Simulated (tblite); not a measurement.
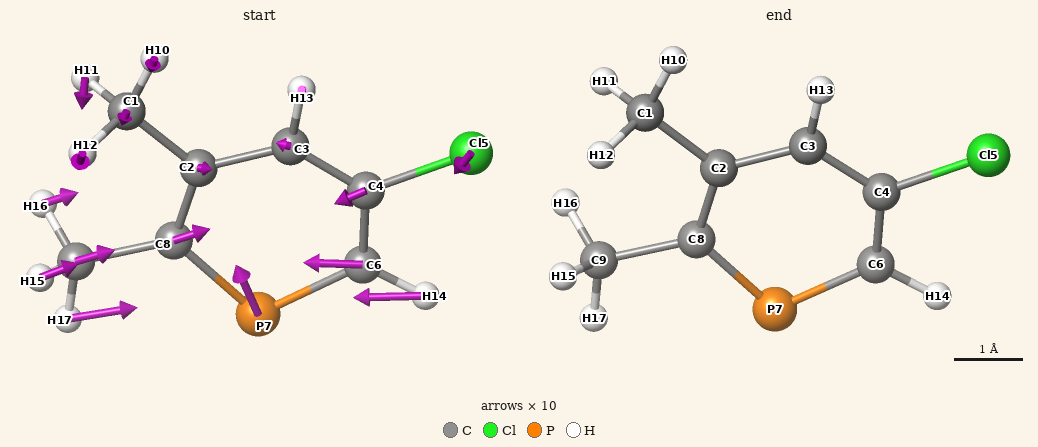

The structure of C7H8ClP before (left) and after (right) a relaxation, at one scale. The purple arrows give the displacements, magnified 10 times.

The picture is a ball-and-stick view, seen from a free direction.

Level of theory: GFN2-xTB geometry optimisation, gas phase (tblite). 

What changed between the two?

Answer. The largest moves after the best rigid fit, 0.11 Å, are those of H14 and H17. By element the largest moves are H 0.11 Å, P 0.10 Å, C 0.09 Å, Cl 0.05 Å. Some distances before and after: P7–C8 1.858 → 1.745 Å, C6–P7 1.824 → 1.730 Å, C2–C3 1.430 → 1.390 Å, C2–C8 1.416 → 1.392 Å. Bond angles that change, for instance: C8–C9–H17 112.9° → 110.3°, C2–C3–C4 125.6° → 123.4°. After 24 geometry steps the energy has fallen by 37.2 kJ/mol. The run took 0.29 s on 1 thread of AMD EPYC 7R43 64-Core Processor, on a shared host.
